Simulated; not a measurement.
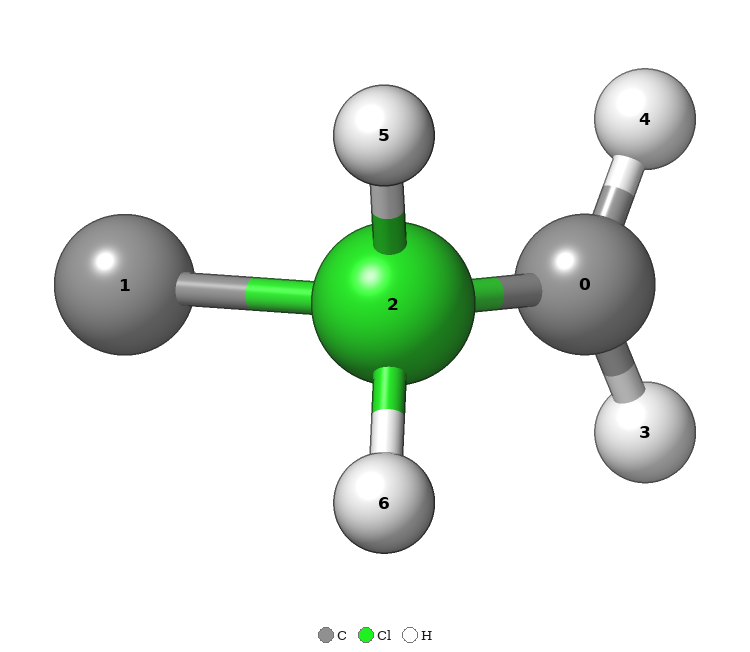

The structure as it stands in the input. Atoms are numbered from 0, in the order of the input.

Input:

```yaml
crystal:
  periodic: [false, false, false]
  atoms:
    - {symbol: C, position_ang: [-0.678408, 0.341810, -0.488548]}
    - {symbol: C, position_ang: [0.391675, -1.705843, 0.926062]}
    - {symbol: Cl, position_ang: [0.522913, -0.002036, 0.264921]}
    - {symbol: H, position_ang: [-0.775333, 0.045513, -1.524720]}
    - {symbol: H, position_ang: [-1.557693, 0.707897, 0.024952]}
    - {symbol: H, position_ang: [0.706250, 0.762969, 1.337328]}
    - {symbol: H, position_ang: [1.624319, -0.013149, -0.480520]}
basis:
  gaussian: {orbitals: def2-SVP}
magnetization: {spin_polarized: true, initial_magnetization: 1}
hamiltonian: {xc: pbe, dispersion: d4}
relax: {f_tol: 0.03, max_steps: 250}
```

Command:

```sh
dft run in.yaml --threads 2 --pin off --events-out ev --progress --plain --max-ram 4352MiB
```

What the program printed (its end):

```
mean field -14640.00102536 eV, -538.0101143330 hartree, gradient 1.3e-5 eV, S^2 0.750125; 3 other end points of the search recorded, 0 dependent functions left out
the calculation of the forces begins
reference -14640.00105897 eV, -538.0101155680 hartree; 17, 16 occupied and 49, 50 virtual orbitals, 743 factors
Total energy: -14640.10228734 eV, -538.0138356420 hartree
Atom 0 at    -1.090928    -0.611716     0.456407 Å, force     0.019012    -0.016831     0.002697 eV/Å
Atom 1 at    -1.577521    -1.832019     0.276934 Å, force    -0.010928     0.006709    -0.002482 eV/Å
Atom 2 at     0.550071    -1.048723     0.966396 Å, force     0.003397     0.003499     0.001406 eV/Å
Atom 3 at     1.508838     0.301624    -1.454119 Å, force    -0.001574    -0.008153     0.015261 eV/Å
Atom 4 at    -1.393142     0.442068     0.379202 Å, force    -0.010113     0.008026    -0.001368 eV/Å
Atom 5 at     0.651061     2.131919     1.505446 Å, force    -0.000657    -0.002372    -0.002706 eV/Å
Atom 6 at     1.585343     0.754008    -2.070792 Å, force     0.000863     0.009122    -0.012808 eV/Å
Dipole moment:     0.089302     0.482861     0.070633 e Å
```

Time and hardware: the run behind this (7 atoms in its input) took 67 s (wall time) on 2 threads of Arm Neoverse V2. The host was shared with other jobs. The program was a development build.
